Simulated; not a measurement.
Geometry relaxation of GeH4

The run: geometry relaxation of GeH4 (molecule in a box, 5 atoms in the cell). Method and program: DFT PBE, scalar-relativistic, plane waves, PAW, no spin polarisation.

It belongs to a series of runs on one base structure; here: gas reference in a box. Figures and captions count atoms from 1; the log counts them from 0 in places.

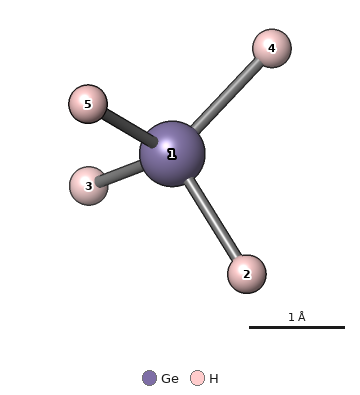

**Figure 1.** The starting structure (ball-and-stick view of the molecule without its box, seen at a tilt; atoms are numbered from 1 in the order of the input). Bond lengths as drawn: Ge–H 1.53 to 1.57 Å.

## Results in brief

- outcome: converged
- electrons treated: 18
- free energy: −4357.9204 eV
- Fermi energy: −4.460 eV
- gap on the k-point mesh: 7.50 eV
- final volume: 3045.00 Å³
- largest force (length of the vector) at the end: under 0.001 eV/Å
- hardware: 4 threads of Arm Neoverse V2, 24 GiB of memory available, shared host
- wall time: 9.2 s (CPU time 32 s)
- peak memory: 1.3 GiB

## Input file
```yaml
crystal:
  lattice:
    - [14.0, 0.0, 0.0]
    - [0.0, 14.5, 0.0]
    - [0.0, 0.0, 15.0]
  atoms:
    - { symbol: Ge, position: [0.4997285791, 0.4981213527, 0.4995373116] }
    - { symbol: H, position: [0.4531106477, 0.4375151538, 0.4249316647] }
    - { symbol: H, position: [0.5412341632, 0.4362504413, 0.5750683353] }
    - { symbol: H, position: [0.4205653726, 0.5637495587, 0.5379150537] }
    - { symbol: H, position: [0.5794346274, 0.5574738548, 0.4597044103] }
  symmetry: { detect: false }
basis:
  ecutwfc: 420
kpoints:
  mp_grid: { grid: [1, 1, 1] }
hamiltonian:
  xc: pbe
scf:
  occupations: { method: gaussian, width: 0.005 }
output:
  forces: true
  eigenvalues: true
relax:
  adjacent_minimum: "off"
  f_tol: 0.01
  max_steps: 120
```

Command:
```bash
dft run input.yaml --threads 4 --pin off --max-ram 11264MiB --backend cpu --events-out ev --progress --plain --runs-dir out
```

## Log
```
Engine: dft, aarch64-unknown-linux-gnu
Pseudopotentials: kind: paw
Pseudopotential: Ge, paw, valence charge 14, recommended cutoff 420 eV (normal), Ge.paw
Pseudopotential: H, paw, valence charge 1, recommended cutoff 420 eV (normal), H.paw
Functional definition: PBE
  parameter kappa = 0.804
  parameter beta = 0.06672455060314922
  exchange = pbe_x(kappa = kappa, mu = beta*pi^2/3)
  correlation = pbe_c(beta = beta)
Crystal: 5 atoms, lattice volume = 3045.000 Å³
Basis set: ecut = 420 eV, 59533 PW (Γ), exchange–correlation on 192×200×216 points (8 copies of the dense FFT grid, shifted against one another)
Bands: 14, of which v1, the nominal top of the filled ones, is band 9 counted from 1 (8 counted from 0)
Symmetry: 1 space group operations
k-points: 1
Non-local potential: Ge, projectors of the file, l = 0: 2, l = 1: 2, l = 2: 3, l = 3: 1
Non-local potential: H, projectors of the file, l = 0: 2, l = 1: 1
PAW form: soft (Blöchl's): semilocal exchange-correlation on the pseudo side does not see the compensation charge
PAW one-centre angular grid: Ge, 590 points (default); XC on 64 Gauss nodes
PAW one-centre angular grid: H, 110 points (default); XC on 64 Gauss nodes
Initial density: superposition of atomic densities (neutral atoms: chi_scale 0, normalization atom), corrected by the library's trained network
Initial wavefunctions: pseudopotential atomic-orbital guess
Functional: x = pbe(κ = 0.804, μ = 0.2195149727645171), c = pbe(β = 0.06672455060314922)
SCF iter   1: F=—  HF=-4357.888512 eV  |F-HF|=—  |Δ(HF+E_count)|=         —  Δρ=1.85e-4  dr2=1.15e-3  ethr=1.77e-3  ⟨swp⟩=13.0  Hψ=133  notcnv=0
preconditioner: auto → Resta (q_TF=auto, 1.160 Å⁻¹)  ε∞=1.0  [insulator: Δε(μ)=7.261 eV  Ē_g=9.558 eV  σ=0.005 eV  W_gap=1.00  n_scr=80 (ndim 8)  ℏωp=1.9 eV  f_vac=0.941  D(μ)=0.00/eV (n_scr^D=0)  ε∞_Penn≈1.0  vacuum switching on, ρ_ref=6.6e-3 e/Å³]
SCF iter   2: F=—  HF=-4357.894710 eV  |F-HF|=—  |Δ(HF+E_count)|=   6.20e-3  Δρ=7.85e-5  dr2=1.51e-4  ethr=6.40e-6  ⟨swp⟩=6.0  Hψ=46  notcnv=0  defer=1
SCF iter   3: F=—  HF=-4357.897114 eV  |F-HF|=—  |Δ(HF+E_count)|=   2.40e-3  Δρ=2.84e-5  dr2=2.43e-5  ethr=8.40e-7  ⟨swp⟩=10.0  Hψ=44  notcnv=0  defer=1
SCF iter   4: F=—  HF=-4357.897531 eV  |F-HF|=—  |Δ(HF+E_count)|=   4.17e-4  Δρ=3.91e-6  dr2=3.68e-7  ethr=1.39e-8  ⟨swp⟩=14.0  Hψ=111  notcnv=0
iter 5 did not close the SCF: its close was put off for the readings that it lacked (scf_convergence_deferred on its scf_iter line)
SCF iter   5: F=-4357.897544 eV  HF=-4357.897544 eV  |F-HF|=2.36e-7  |Δ(HF+E_count)|=   1.24e-5  Δρ=8.07e-7  dr2=9.34e-9  ethr=2.05e-9  ⟨swp⟩=4.0  Hψ=41  notcnv=0  defer=1
iter 6 did not close the SCF: its close was put off until two iterations running show no level that it waits for move by more than its bar (scf_convergence_deferred on its scf_iter line)
SCF iter   6: F=-4357.897544 eV  HF=-4357.897544 eV  |F-HF|=6.00e-8  |Δ(HF+E_count)|=   1.78e-7  Δρ=2.59e-7  dr2=8.63e-10  ethr=5.19e-11  ⟨swp⟩=10.0  Hψ=69  notcnv=0
SCF iter   7: F=-4357.897544 eV  HF=-4357.897544 eV  |F-HF|=1.77e-9  |Δ(HF+E_count)|=   5.85e-8  Δρ=2.75e-8  dr2=1.75e-11  ethr=4.80e-12  ⟨swp⟩=7.0  Hψ=66  notcnv=0
SCF 1 converged in 7 iterations: F = -4357.897544 eV  dr2 = 1.75e-11
  greatest PAW one-centre occupation: 0.998 electrons in one spin orbital (limit 2), on the Ge atom at site 0 (counted from 0), in its partial waves of l = 2
relax step   1: F+E_penalty+E_count = -4357.89754407 eV  Δ(F+E_penalty+E_count) = +0.000e0 eV  max|allowed force component| = 5.069e-1 eV/Å  Δτ_max = 0.0000 Å  (7 SCF iters, dr2 threshold 2.50e-6 eV, accepted)
Initial density: handed on by an earlier stage of this run
Initial wavefunctions: those handed on with the density
iter 1 solved again at ethr=3.18e-5 eV; its pass at ethr=3.10e-3 eV (dr2=5.73e-3 eV) is discarded
SCF iter   1: F=—  HF=-4357.921254 eV  |F-HF|=—  |Δ(HF+E_count)|=         —  Δρ=5.46e-4  dr2=7.41e-3  ethr=3.18e-5  ⟨swp⟩=4.0  Hψ=71  notcnv=0  defer=1
eigensolver tolerance schedule calibrated: the retry pair's looser diagonalisation under-reported the residual by θ = 0.23 (0.11/decade); ethr = c·dr2/N_el runs at the constant in force after the calibration composes with the one it found (an armed cap, an earlier calibration), c = 7.7e-2
preconditioner: auto → Resta (q_TF=auto, 1.160 Å⁻¹)  ε∞=1.0  [insulator: Δε(μ)=7.501 eV  Ē_g=9.745 eV  σ=0.005 eV  W_gap=1.00  n_scr=80 (ndim 8)  ℏωp=1.9 eV  f_vac=0.943  D(μ)=0.00/eV (n_scr^D=0)  ε∞_Penn≈1.0  vacuum switching on, ρ_ref=6.9e-3 e/Å³]
SCF iter   2: F=—  HF=-4357.919499 eV  |F-HF|=—  |Δ(HF+E_count)|=   1.76e-3  Δρ=2.30e-4  dr2=7.03e-4  ethr=3.17e-5  ⟨swp⟩=5.0  Hψ=29  notcnv=0  defer=1
SCF iter   3: F=—  HF=-4357.919533 eV  |F-HF|=—  |Δ(HF+E_count)|=   3.41e-5  Δρ=6.82e-5  dr2=6.15e-5  ethr=3.00e-6  ⟨swp⟩=7.0  Hψ=35  notcnv=0  defer=1
SCF iter   4: F=-4357.919547 eV  HF=-4357.919546 eV  |F-HF|=1.31e-6  |Δ(HF+E_count)|=   1.27e-5  Δρ=1.60e-5  dr2=4.06e-6  ethr=6.86e-8  ⟨swp⟩=15.0  Hψ=98  notcnv=0
SCF 2 converged in 4 iterations: F = -4357.919547 eV  dr2 = 4.06e-6
relax step   2: F+E_penalty+E_count = -4357.91954694 eV  Δ(F+E_penalty+E_count) = -2.200e-2 eV  max|allowed force component| = 8.716e-2 eV/Å  Δτ_max = 0.0401 Å  (4 SCF iters, dr2 threshold 1.61e-5 eV, accepted)
SCF iter   1: F=—  HF=-4357.920414 eV  |F-HF|=—  |Δ(HF+E_count)|=         —  Δρ=1.32e-4  dr2=3.83e-4  ethr=2.81e-5  ⟨swp⟩=4.0  Hψ=45  notcnv=0  defer=1
preconditioner: auto → Resta (q_TF=auto, 1.160 Å⁻¹)  ε∞=1.0  [insulator: Δε(μ)=7.502 eV  Ē_g=9.730 eV  σ=0.005 eV  W_gap=1.00  n_scr=80 (ndim 8)  ℏωp=1.9 eV  f_vac=0.943  D(μ)=0.00/eV (n_scr^D=0)  ε∞_Penn≈1.0  vacuum switching on, ρ_ref=6.9e-3 e/Å³]
SCF iter   2: F=—  HF=-4357.920383 eV  |F-HF|=—  |Δ(HF+E_count)|=   3.12e-5  Δρ=5.92e-5  dr2=4.94e-5  ethr=2.13e-6  ⟨swp⟩=3.0  Hψ=32  notcnv=0  defer=1
SCF iter   3: F=—  HF=-4357.920390 eV  |F-HF|=—  |Δ(HF+E_count)|=   7.37e-6  Δρ=1.07e-5  dr2=1.52e-6  ethr=2.74e-7  ⟨swp⟩=10.0  Hψ=53  notcnv=0  defer=1
SCF iter   4: F=-4357.920392 eV  HF=-4357.920392 eV  |F-HF|=1.08e-7  |Δ(HF+E_count)|=   1.32e-6  Δρ=2.94e-6  dr2=1.71e-7  ethr=2.64e-9  ⟨swp⟩=16.0  Hψ=94  notcnv=0
SCF 3 converged in 4 iterations: F = -4357.920392 eV  dr2 = 1.71e-7
relax step   3: F+E_penalty+E_count = -4357.92039164 eV  Δ(F+E_penalty+E_count) = -8.447e-4 eV  max|allowed force component| = 1.024e-2 eV/Å  Δτ_max = 0.0099 Å  (4 SCF iters, dr2 threshold 4.75e-7 eV, accepted)
SCF iter   1: F=—  HF=-4357.920368 eV  |F-HF|=—  |Δ(HF+E_count)|=         —  Δρ=1.22e-5  dr2=3.73e-6  ethr=2.03e-7  ⟨swp⟩=3.0  Hψ=39  notcnv=0  defer=1
preconditioner: auto → Resta (q_TF=auto, 1.160 Å⁻¹)  ε∞=1.0  [insulator: Δε(μ)=7.500 eV  Ē_g=9.729 eV  σ=0.005 eV  W_gap=1.00  n_scr=80 (ndim 8)  ℏωp=1.9 eV  f_vac=0.943  D(μ)=0.00/eV (n_scr^D=0)  ε∞_Penn≈1.0  vacuum switching on, ρ_ref=6.9e-3 e/Å³]
SCF iter   2: F=—  HF=-4357.920399 eV  |F-HF|=—  |Δ(HF+E_count)|=   3.17e-5  Δρ=5.28e-6  dr2=4.75e-7  ethr=2.07e-8  ⟨swp⟩=3.0  Hψ=31  notcnv=0  defer=1
SCF iter   3: F=-4357.920400 eV  HF=-4357.920400 eV  |F-HF|=2.90e-8  |Δ(HF+E_count)|=   2.07e-7  Δρ=1.28e-6  dr2=3.07e-8  ethr=5.56e-10  ⟨swp⟩=10.0  Hψ=76  notcnv=0
SCF 4 converged in 3 iterations: F = -4357.920400 eV  dr2 = 3.07e-8
relax step   4: F+E_penalty+E_count = -4357.92039955 eV  Δ(F+E_penalty+E_count) = -7.910e-6 eV  max|allowed force component| = 2.031e-4 eV/Å  Δτ_max = 0.0010 Å  (3 SCF iters, accepted)
```

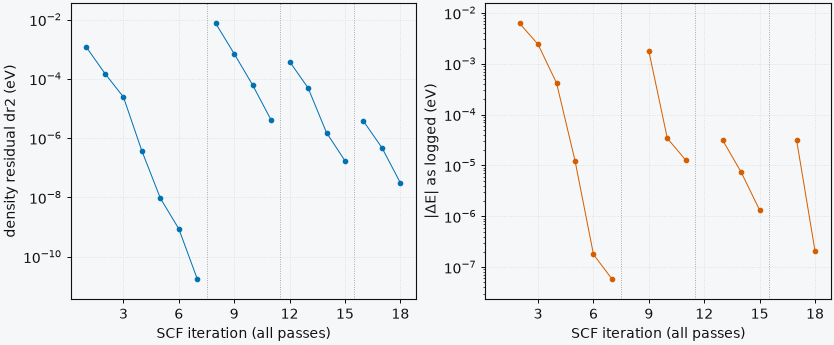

**Figure 2.** Convergence of the self-consistent field: density residual dr2 and size of the energy change against the SCF iteration. The dotted lines part the SCF passes of the relaxation: geometry steps, rejected trials and re-solves on a re-selected basis. The passes take 7, 4, 4 and 3 iterations.

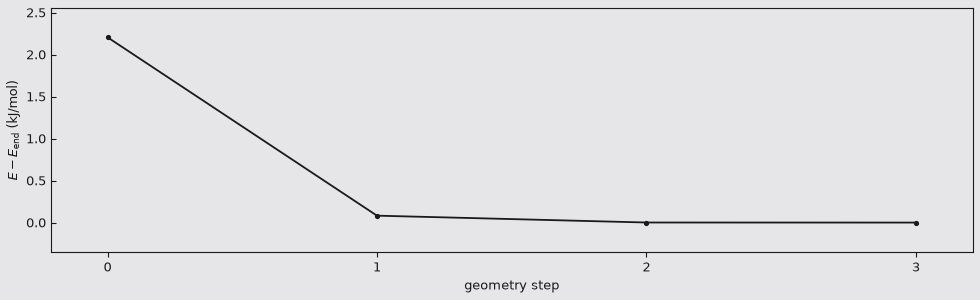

**Figure 3.** Progress of the relaxation, step by step (the first geometry is step 0 here and step 1 in the log).

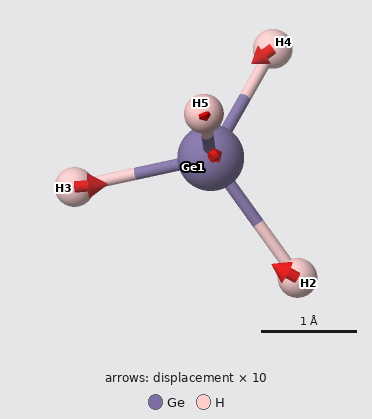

**Figure 4.** The starting structure with the displacements as red arrows, magnified 10 times (ball-and-stick view of the molecule without its box, seen at a tilt). The two geometries are laid on each other by the best rigid fit. The energy falls by 2.21 kJ/mol in 3 geometry steps. The largest force component goes from 0.51 to 0.0002 eV/Å. H3 moves most after the best rigid fit: 0.036 Å. Largest moves by element: H 0.036 Å, Ge 0.015 Å. Among the contacts that change: Ge1–H2 1.565 → 1.535 Å, Ge1–H3 1.558 → 1.535 Å, Ge1–H5 1.531 → 1.535 Å. (Atoms are counted from 1 in the order of the input.)

```
SCF converged after 3 iterations
Free energy (F): -4357.920400 eV
Harris-Foulkes:  -4357.920400 eV  (|F-HF|=2.90e-8)
Internal energy: -4357.920400 eV  (E = F + TS)
E sigma→0 (E₀):  -4357.920400 eV
Fermi energy:    -4.460498 eV
--- Per-component energies (eV) ---
  E_band       = -361.960367
  E_kinetic    = 163.096677
  E_local      = -5315.170508  (includes V_loc(G=0)·N_el)
  E_nonlocal   = 427.101311
  E_hartree    = 2395.503930
  E_xc         = -109.689147
  E_vxc        = -108.477255  (∫ρ·V_xc dr)
  E_paw        = -2024.162060  (= ΣΔE_a)
  E_vpaw       = -319.523400  (= ΣTr[D̂ρ^β])
  E_aug_tail   = -0.004749  (compensation charges beyond the density's cutoff)
  E_ewald      = 105.404145
  E_smearing   = -0.000000  (= −TS)
  E_closure    = 0.000000  (closes the sum)
  Σ components = -4357.920400   (vs F -4357.920400, Δ=0.00e0)
--- Forces (eV/Å), atoms counted from 1 ---
  atom   1  Ge    -0.00009570    -0.00001850     0.00001726
  atom   2  H      0.00009664     0.00010989     0.00005391
  atom   3  H     -0.00000941     0.00008790    -0.00006404
  atom   4  H      0.00020325    -0.00002787    -0.00008494
  atom   5  H     -0.00019424    -0.00013174     0.00006879
  max |Σ_I F_I| component: 1.97e-5 eV/Å
--- Band table (eV) ---
  k-point 0: bands = ["-28.4903", "-28.4903", "-28.4903", "-28.4160", "-28.4159", "-14.0443", "-8.2111", "-8.2110", "-8.2109", "-0.7101", "0.2416", "0.2483", "0.2553", "0.2751"]
--- Relaxed structure (4 steps of the walk, 4 accepted, 0 SCFs on fresh bases) ---
  F+E_penalty+E_count = -4357.92039955 eV   max|allowed force component| = 2.031e-4 eV/Å
  atoms:
    - { symbol: Ge, position: [0.4988153761465923, 0.49862319006806366, 0.49943095703328955] }
    - { symbol: H, position: [0.4546139662852342, 0.43790621829594195, 0.4264643147080938] }
    - { symbol: H, position: [0.5393967414771186, 0.43716189928302257, 0.5736366501209813] }
    - { symbol: H, position: [0.42181980535636077, 0.5623129340181656, 0.5383703249480294] }
    - { symbol: H, position: [0.5794275007346937, 0.557106119634806, 0.459254528789606] }
```

## Trajectory as extended XYZ (Å, eV, eV/Å), 4 frames, from step=1 to step=4
```
5
Lattice="14.0000 0.0000 0.0000 0.0000 14.5000 0.0000 0.0000 0.0000 15.0000" Properties=species:S:1:pos:R:3:forces:R:3 step=1 energy=-4357.89754
Ge    6.9962    7.2228    7.4931   -0.5069  -0.0868   0.1053
H     6.3435    6.3440    6.3740    0.2354   0.2154   0.3391
H     7.5773    6.3256    8.6260   -0.1648   0.1915  -0.2682
H     5.8879    8.1744    8.0687    0.3682  -0.3310  -0.1326
H     8.1121    8.0834    6.8956    0.0681   0.0109  -0.0436
5
Lattice="14.0000 0.0000 0.0000 0.0000 14.5000 0.0000 0.0000 0.0000 15.0000" Properties=species:S:1:pos:R:3:forces:R:3 step=2 energy=-4357.91955
Ge    6.9856    7.2344    7.4889   -0.0872  -0.0511   0.0363
H     6.3683    6.3441    6.3954    0.0143   0.0563   0.0406
H     7.5452    6.3375    8.6050    0.0117   0.0281  -0.0268
H     5.9033    8.1549    8.0843    0.0609  -0.0407  -0.0588
H     8.1146    8.0792    6.8837    0.0003   0.0070   0.0089
5
Lattice="14.0000 0.0000 0.0000 0.0000 14.5000 0.0000 0.0000 0.0000 15.0000" Properties=species:S:1:pos:R:3:forces:R:3 step=3 energy=-4357.92039
Ge    6.9836    7.2303    7.4914    0.0011  -0.0102   0.0046
H     6.3639    6.3500    6.3976    0.0016  -0.0021  -0.0037
H     7.5520    6.3388    8.6044   -0.0023   0.0025  -0.0021
H     5.9053    8.1530    8.0748   -0.0038   0.0063   0.0050
H     8.1122    8.0780    6.8893    0.0034   0.0035  -0.0037
5
Lattice="14.0000 0.0000 0.0000 0.0000 14.5000 0.0000 0.0000 0.0000 15.0000" Properties=species:S:1:pos:R:3:forces:R:3 step=4 energy=-4357.92040
Ge    6.9834    7.2300    7.4915   -0.0001   0.0000   0.0000
H     6.3646    6.3496    6.3970    0.0001   0.0001   0.0001
H     7.5516    6.3388    8.6045    0.0000   0.0001  -0.0001
H     5.9055    8.1535    8.0756    0.0002   0.0000  -0.0001
H     8.1120    8.0780    6.8888   -0.0002  -0.0001   0.0001
```
